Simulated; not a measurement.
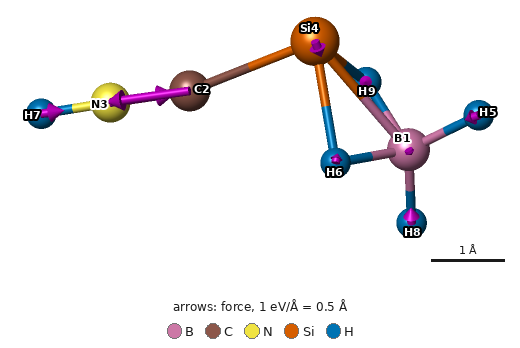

Starting geometry of CH5BNSi (charge +1) with the computed forces as purple arrows. The picture is a ball-and-stick view, seen at a tilt.



All numbers below come from RKS PBE0-D4/def2-TZVP. Set-up: force threshold 0.005 eV/Å; at most 200 steps.

> Is this structure relaxed? If not, where do the atoms go?

It isn't relaxed: the largest force vector, on C2, is 2.45 eV/Å. The final displacements have little in common with the starting forces (cosine between the two patterns 0.13). The largest move after the best rigid fit is that of H8, 0.17 Å. By element the largest moves are H 0.17 Å, N 0.09 Å, B 0.06 Å, C 0.05 Å, Si 0.04 Å. Among the contacts that change: Si4–H6 1.704 → 1.660 Å, C2–Si4 2.060 → 2.035 Å, B1–H8 1.210 → 1.188 Å, C2–N3 1.166 → 1.144 Å. Bond angles that change, for instance: Si4–B1–H8 142.9° → 139.5°, N3–C2–Si4 166.2° → 169.6°, Si4–B1–H5 93.4° → 96.1°. Over 10 geometry steps the energy falls by 1.43 kcal/mol. The largest force component goes from 2.1 to 0.0033 eV/Å.

Timing: the PBE0-D4/def2-TZVP run behind this (9 atoms in its input) needed 31 s of wall time on 2 threads of Arm Neoverse V2. Command: `dft run in.yaml --threads 2 --pin off --events-out ev --progress --plain --max-ram 4352MiB`. The host was shared, so the time is rough. The program was a development build.
